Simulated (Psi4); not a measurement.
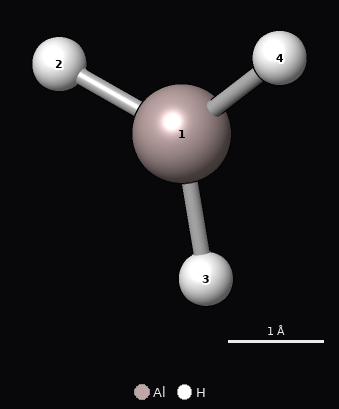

The input geometry (ball-and-stick view, seen at a tilt; atoms are numbered from 1 in the order of the input). Sticks mark near contacts.

Run report: AlH₃, single-point calculation

The run: single-point calculation of AlH₃. Method and program: CCSD(T)/aug-cc-pVDZ, RHF (Psi4 1.11).

The geometry comes from this level: PBE0-D4/def2-TZVP.

**Input file (job.dat)**
```
memory 1600 MB

molecule molecule1 {
  Al     0.013700    -0.014800    -0.005100
  H      0.633200     0.670900     1.283600
  H     -1.340800    -0.832000     0.105100
  H      0.749400     0.115700    -1.403900
  symmetry c1
}

set globals {
  basis aug-cc-pVDZ
  reference rhf
  puream true
  scf_type pk
  num_frozen_docc 5
  d_convergence 1e-08
  e_convergence 1e-08
}

energy("ccsd(t)")
```

Command:
```bash
psi4 -i job.dat -o job.out -n 1
```

**Output**
```
Psi4 1.11 release

   => Loading Basis Set <=

    Name: AUG-CC-PVDZ
    Role: ORBITAL
    Keyword: BASIS

         ---------------------------------------------------------
                                   SCF
                              RHF Reference
                        1 Threads,   1525 MiB Core
         ---------------------------------------------------------

  ==> Geometry <==

    Molecular point group: c1
    Full point group: C1

    Geometry (in Angstrom), charge = 0, multiplicity = 1:

       Center              X                  Y                   Z               Mass
    ------------   -----------------  -----------------  -----------------  -----------------
         AL          -0.000023511988     0.000033588554    -0.000003358855    26.981538530000
         H            0.619476488012     0.685733588554     1.288696641145     1.007825032230
         H           -1.354523511988    -0.817166411446     0.110196641145     1.007825032230
         H            0.735676488012     0.130533588554    -1.398803358855     1.007825032230

  Running in c1 symmetry.

  Rotational constants: A =      4.43438  B =      4.43420  C =      2.21715 [cm^-1]
  Rotational constants: A = 132939.30202  B = 132934.09030  C =  66468.35585 [MHz]
  Nuclear repulsion =   13.592190814956911

  Charge       = 0
  Multiplicity = 1
  Electrons    = 16
  Nalpha       = 8
  Nbeta        = 8

  ==> Algorithm <==

  SCF Algorithm Type is PK.
  DIIS enabled.
  MOM disabled.
  Fractional occupation disabled.
  Guess Type is SAD.
  Energy threshold   = 1.00e-08
  Density threshold  = 1.00e-08
  Integral threshold = 1.00e-12

  ==> Primary Basis <==

  Basis Set: AUG-CC-PVDZ
    Blend: AUG-CC-PVDZ
    Number of shells: 26
    Number of basis functions: 54
    Number of Cartesian functions: 56
    Spherical Harmonics?: true
    Max angular momentum: 2

  ==> Integral Setup <==

  Using in-core PK algorithm.
   Calculation information:
      Number of atoms:                   4
      Number of AO shells:              26
      Number of primitives:             74
      Number of atomic orbitals:        56
      Number of basis functions:        54

      Integral cutoff                 1.00e-12
      Number of threads:                 1

  Performing in-core PK
  Using 2206710 doubles for integral storage.
  We computed 61776 shell quartets total.
  Whereas there are 61776 unique shell quartets.

  ==> DiskJK: Disk-Based J/K Matrices <==

    J tasked:                  Yes
    K tasked:                  Yes
    wK tasked:                  No
    Memory [MiB]:             1144
    Schwarz Cutoff:          1E-12

  Minimum eigenvalue in the overlap matrix is 1.5728489708E-03.
  Reciprocal condition number of the overlap matrix is 2.5068522704E-04.
    Using symmetric orthogonalization.

  ==> Pre-Iterations <==

  SCF Guess: Superposition of Atomic Densities via on-the-fly atomic UHF (no occupation information).

   -------------------------
    Irrep   Nso     Nmo
   -------------------------
     A         54      54
   -------------------------
    Total      54      54
   -------------------------

  ==> Iterations <==

                        Total Energy        Delta E     RMS |[F,P]|

   @RHF iter SAD:  -242.99864398358488   -2.42999e+02   0.00000e+00
   @RHF iter   1:  -243.62657311178879   -6.27929e-01   1.18626e-03 DIIS/ADIIS
   @RHF iter   2:  -243.63199792105360   -5.42481e-03   3.18706e-04 DIIS/ADIIS
   @RHF iter   3:  -243.63254507473391   -5.47154e-04   3.75775e-05 DIIS
   @RHF iter   4:  -243.63255385415263   -8.77942e-06   4.50264e-06 DIIS
   @RHF iter   5:  -243.63255397013864   -1.15986e-07   7.44279e-07 DIIS
   @RHF iter   6:  -243.63255397337355   -3.23490e-09   6.14042e-08 DIIS
   @RHF iter   7:  -243.63255397339287   -1.93268e-11   6.27982e-09 DIIS
  Energy and wave function converged.

  ==> Post-Iterations <==

    Orbital Energies [Eh]
    ---------------------

    Doubly Occupied:

       1A    -58.482663     2A     -4.897360     3A     -3.212751
       4A     -3.209420     5A     -3.209420     6A     -0.570053
       7A     -0.430437     8A     -0.430423

    Virtual:

       9A      0.014154    10A      0.033602    11A      0.033602
      12A      0.043118    13A      0.070368    14A      0.089759
      15A      0.110061    16A      0.110061    17A      0.136621
      18A      0.136625    19A      0.148621    20A      0.148622
      21A      0.159997    22A      0.262315    23A      0.305273
      24A      0.305273    25A      0.309605    26A      0.346498
      27A      0.346504    28A      0.363010    29A      0.405480
      30A      0.405481    31A      0.422562    32A      0.471149
      33A      0.471152    34A      0.509167    35A      0.550071
      36A      0.593798    37A      0.593812    38A      0.699605
      39A      0.699612    40A      0.854093    41A      0.872435
      42A      0.872441    43A      1.127292    44A      1.208485
      45A      1.208499    46A      1.849251    47A      1.894625
      48A      1.925326    49A      1.925328    50A      1.965030
      51A      1.965042    52A      2.015277    53A      2.203320
      54A      2.203337

    Final Occupation by Irrep:
              A
    DOCC [     8 ]
    NA   [     8 ]
    NB   [     8 ]

  @RHF Final Energy:  -243.63255397339287

   => Energetics <=

    Nuclear Repulsion Energy =             13.5921908149569113
    One-Electron Energy =                -365.5644318193701565
    Two-Electron Energy =                 108.3396870310203752
    Total Energy =                       -243.6325539733928736

Computation Completed

Properties will be evaluated at   0.000000,   0.000000,   0.000000 [a0]

Properties computed using the SCF density matrix

 Multipole Moments:

 ------------------------------------------------------------------------------------
     Multipole            Electronic (a.u.)      Nuclear  (a.u.)        Total (a.u.)
 ------------------------------------------------------------------------------------

 L = 1.  Multiply by 2.5417464519 to convert [e a0] to [Debye]
 Dipole X            :         -0.0010889            0.0006119           -0.0004770
 Dipole Y            :          0.0015396           -0.0008742            0.0006655
 Dipole Z            :         -0.0001383            0.0000874           -0.0000509
 Magnitude           :                                                    0.0008204

 ------------------------------------------------------------------------------------

	total time  =          1 seconds =       0.02 minutes
 MINTS: Wrapper to libmints.

   Calculation information:
      Number of threads:                 1
      Number of atoms:                   4
      Number of AO shells:              26
      Number of SO shells:              26
      Number of primitives:             74
      Number of atomic orbitals:        56
      Number of basis functions:        54

      Number of irreps:                  1
      Integral cutoff                 1.00e-12
      Number of functions per irrep: [  54 ]

 OEINTS: Overlap, kinetic, potential, dipole, and quadrupole integrals
         stored in file 35.

      Computing two-electron integrals...done
      Computed 1038359 non-zero two-electron integrals.
        Stored in file 33.

	Wfn Parameters:
	--------------------
	Wavefunction         = CCSD_T
	Number of irreps     = 1
	Number of MOs        = 54
	Number of active MOs = 49
	AO-Basis             = NONE
	Semicanonical        = false
	Reference            = RHF
	Print Level          = 1

	IRREP	# MOs	# FZDC	# DOCC	# SOCC	# VIRT	# FZVR
	-----	-----	------	------	------	------	------
	 A	   54	    5	    3	    0	    46	    0
	Transforming integrals...
	IWL integrals will be deleted.
	(OO|OO)...
	Presorting SO-basis two-electron integrals.
	Sorting File: SO Ints (nn|nn) nbuckets = 1
	Constructing frozen core operators
	Starting first half-transformation.
	Sorting half-transformed integrals.
	First half integral transformation complete.
	Starting second half-transformation.
	Two-electron integral transformation complete.
	(OO|OV)...
	Starting second half-transformation.
	Two-electron integral transformation complete.
	(OO|VV)...
	Starting second half-transformation.
	Two-electron integral transformation complete.
	(OV|OO)...
	Starting first half-transformation.
	Sorting half-transformed integrals.
	First half integral transformation complete.
	Starting second half-transformation.
	Two-electron integral transformation complete.
	(OV|OV)...
	Starting second half-transformation.
	Two-electron integral transformation complete.
	(OV|VV)...
	Starting second half-transformation.
	Two-electron integral transformation complete.
	(VV|OO)...
	Starting first half-transformation.
	Sorting half-transformed integrals.
	First half integral transformation complete.
	Starting second half-transformation.
	Two-electron integral transformation complete.
	(VV|OV)...
	Starting second half-transformation.
	Two-electron integral transformation complete.
	(VV|VV)...
	Starting second half-transformation.
	Two-electron integral transformation complete.
	Frozen core energy     =   -250.00346254032533

	Size of irrep 0 of <ab|cd> integrals:      4.477 (MW) /     35.820 (MB)
	Total:                                     4.477 (MW) /     35.820 (MB)

	Size of irrep 0 of <ia|bc> integrals:      0.292 (MW) /      2.336 (MB)
	Total:                                     0.292 (MW) /      2.336 (MB)

	Size of irrep 0 of tijab amplitudes:       0.019 (MW) /      0.152 (MB)
	Total:                                     0.019 (MW) /      0.152 (MB)

	Nuclear Rep. energy          =     13.59219081495691
	SCF energy                   =   -243.63255397339287
	One-electron energy          =    -11.58073654423583
	Two-electron energy          =      4.35945429621165
	Reference energy             =   -243.63255397339259

	total time  =          0 seconds =       0.00 minutes
            **************************
            *                        *
            *        CCENERGY        *
            *                        *
            **************************

    Nuclear Rep. energy (wfn)     =   13.592190814956911
    SCF energy          (wfn)     = -243.632553973392874
    Reference energy    (file100) = -243.632553973392589

    Input parameters:
    -----------------
    Wave function   =     CCSD_T
    Reference wfn   =     RHF
    Brueckner       =     No
    Memory (Mbytes) =     1600.0
    Maxiter         =     50
    R_Convergence   =     1.0e-07
    E_Convergence   =     1.0e-08
    Restart         =     Yes
    DIIS            =     Yes
    AO Basis        =     NONE
    ABCD            =     NEW
    Cache Level     =     2
    Cache Type      =     LOW
    Print Level     =     1
    Num. of threads =     1
    # Amps to Print =     10
    Print MP2 Amps? =     No
    Analyze T2 Amps =     No
    Print Pair Ener =     No
    Local CC        =     No
    SCS-MP2         =     False
    SCSN-MP2        =     False
    SCS-CCSD        =     False

MP2 correlation energy -0.0808058982213737
                Solving CC Amplitude Equations
                ------------------------------
  Iter             Energy              RMS        T1Diag      D1Diag    New D1Diag    D2Diag
  ----     ---------------------    ---------   ----------  ----------  ----------   --------
     0        -0.080805898221374    0.000e+00    0.000000    0.000000    0.000000    0.112240
     1        -0.098950069252081    5.046e-02    0.004034    0.006690    0.006690    0.140067
     2        -0.105944586972846    1.701e-02    0.006838    0.011468    0.011468    0.152855
     3        -0.106044681505547    3.066e-03    0.007739    0.013153    0.013153    0.153866
     4        -0.106057263768883    9.974e-04    0.008043    0.013728    0.013728    0.154113
     5        -0.106057423108129    3.083e-04    0.008140    0.013915    0.013915    0.154132
     6        -0.106056305007246    7.243e-05    0.008152    0.013939    0.013939    0.154128
     7        -0.106057052362619    1.960e-05    0.008152    0.013941    0.013941    0.154130
     8        -0.106057262583797    5.486e-06    0.008152    0.013941    0.013941    0.154131
     9        -0.106057147617844    1.492e-06    0.008152    0.013941    0.013941    0.154131
    10        -0.106057143594929    4.744e-07    0.008152    0.013941    0.013941    0.154131
    11        -0.106057142277722    1.627e-07    0.008152    0.013941    0.013941    0.154131
    12        -0.106057146760809    4.704e-08    0.008152    0.013941    0.013941    0.154131

    Iterations converged.

    Largest TIA Amplitudes:
              0  12         0.0085718660
              0  13         0.0074457554
              0   5        -0.0066725452
              2   8         0.0064647801
              1   9         0.0064640817
              2  35        -0.0046886735
              1  36         0.0046882430
              0  26        -0.0036608761
              2  36        -0.0031110567
              1  35        -0.0031108611

    Largest TIjAb Amplitudes:
      2   2  13  13        -0.0242793716
      1   1  13  13        -0.0242753397
      2   2  21  21        -0.0212625399
      1   1  20  20        -0.0212606061
      0   0   4   4        -0.0192958863
      1   1  18  18        -0.0183314202
      2   2  17  17        -0.0183305986
      2   2  12  13        -0.0180609584
      2   2  13  12        -0.0180609584
      1   1  12  13        -0.0180583692

    SCF energy       (wfn)                    = -243.632553973392874
    Reference energy (file100)                = -243.632553973392589

    Opposite-spin MP2 correlation energy      =   -0.076702491683585
    Same-spin MP2 correlation energy          =   -0.004103406537789
    Singles MP2 correlation energy            =   -0.000000000000000
    MP2 correlation energy                    =   -0.080805898221374
      * MP2 total energy                      = -243.713359871613960

    Opposite-spin CCSD correlation energy     =   -0.101081773317798
    Same-spin CCSD correlation energy         =   -0.004975373443011
    Singles CCSD correlation energy           =    0.000000000000000
    CCSD correlation energy                   =   -0.106057146760809
      * CCSD total energy                     = -243.738611120153394

            **************************
            *                        *
            *        CCTRIPLES       *
            *                        *
            **************************

    Wave function   =    CCSD_T
    Reference wfn   =      RHF

    Nuclear Rep. energy (wfn)                =   13.592190814956911
    SCF energy          (wfn)                = -243.632553973392874
    Reference energy    (file100)            = -243.632553973392589
    CCSD energy         (file100)            =   -0.106057146760809
    Total CCSD energy   (file100)            = -243.738611120153394

    Number of ijk index combinations:               10
    Approx. words needed per explicit thread:          389344
    Number of threads for explicit ijk threading:    1

    MKL num_threads set to 1 for explicit threading.

    (T) energy                                =   -0.001271413974619
      * CCSD(T) total energy                  = -243.739882534128014

    Psi4 run time: 0:00:01.81
```

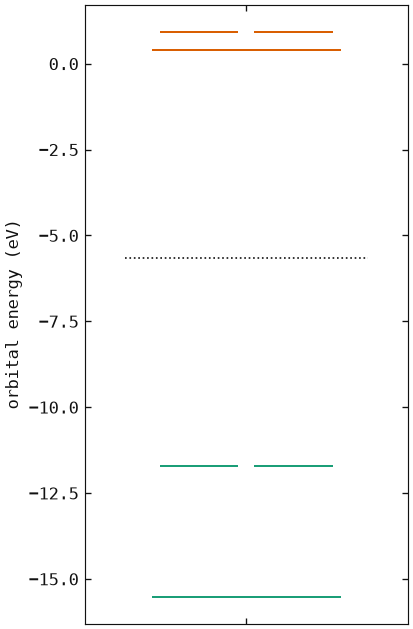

Orbital energies near the frontier (SCF reference); the dotted line parts filled from empty levels, and levels within 0.02 eV of each other stand side by side. Highest filled −11.71 eV, lowest empty 0.39 eV, 12.10 eV apart.

**Summary**

```json
{"quantity": "outcome", "value": "converged"}
{"quantity": "total energy", "value": "−243.739883 hartree"}
{"quantity": "SCF energy", "value": "−243.632554 hartree"}
{"quantity": "MP2 energy", "value": "−243.713360 hartree"}
{"quantity": "CCSD energy", "value": "−243.738611 hartree"}
{"quantity": "correlation energy", "value": "−0.107329 hartree"}
{"quantity": "(T) correction", "value": "−0.001271 hartree"}
{"quantity": "basis functions", "value": "54"}
{"quantity": "T1 diagnostic", "value": "0.008"}
{"quantity": "HOMO of the SCF reference", "value": "−11.71 eV"}
{"quantity": "LUMO of the SCF reference", "value": "0.39 eV"}
{"quantity": "hardware", "value": "1 thread of Intel Xeon (Granite Rapids), 64 GiB of memory available, shared host"}
{"quantity": "wall time", "value": "2.6 s"}
{"quantity": "peak memory", "value": "0.33 GiB"}
```
